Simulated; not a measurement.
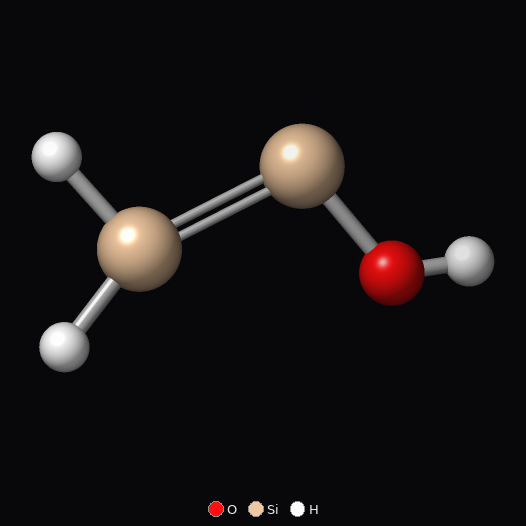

The structure as it stands in the input.

Input file:

```yaml
crystal:
  periodic: [false, false, false]
  atoms:
    - {symbol: O, position_ang: [-1.474860, -0.916210, -0.795370]}
    - {symbol: Si, position_ang: [-0.838930, -0.502970, 0.699240]}
    - {symbol: Si, position_ang: [0.993870, 0.628960, 0.197970]}
    - {symbol: H, position_ang: [-2.276750, -1.419540, -0.878170]}
    - {symbol: H, position_ang: [1.980820, 1.243640, -0.725110]}
    - {symbol: H, position_ang: [1.615850, 0.966120, 1.501440]}
basis:
  gaussian: {orbitals: def2-TZVP}
magnetization: {spin_polarized: true, initial_magnetization: 1}
hamiltonian: {xc: pbe0, dispersion: d4}
relax: {f_tol: 0.005, max_steps: 200}
```

It was started with:

```sh
dft run in.yaml --threads 2 --pin off --events-out ev --progress --plain --max-ram 4352MiB
```

Result (its end):

```
mean field -17842.26755764 eV, -655.6912388199 hartree, gradient 1.3e-5 eV, S^2 0.766368; 3 other end points of the search recorded, 0 dependent functions left out
the calculation of the forces begins
reference -17842.26758751 eV, -655.6912399175 hartree; 20, 19 occupied and 103, 104 virtual orbitals, 819 factors
Total energy: -17842.37677105 eV, -655.6952523388 hartree
Atom 0 at    -1.356166    -0.798041    -0.846356 Å, force     0.001076     0.000166     0.001313 eV/Å
Atom 1 at    -0.938340    -0.630920     0.760476 Å, force    -0.002118    -0.001298     0.000420 eV/Å
Atom 2 at     0.949149     0.703286     0.401118 Å, force     0.004290     0.002969     0.002389 eV/Å
Atom 3 at    -2.136036    -1.339746    -0.991494 Å, force    -0.002467    -0.001388    -0.001468 eV/Å
Atom 4 at     1.664605     0.986542    -0.876737 Å, force     0.000773     0.000486    -0.000995 eV/Å
Atom 5 at     1.816787     1.078878     1.552994 Å, force    -0.001553    -0.000935    -0.001659 eV/Å
Dipole moment:    -0.166153    -0.107233    -0.080156 e Å
```

The PBE0-D4/def2-TZVP relaxation behind this (6 atoms in its input) needed 35 s of wall time on 2 threads of Arm Neoverse V2. The host was shared with other jobs. The program was a development build.
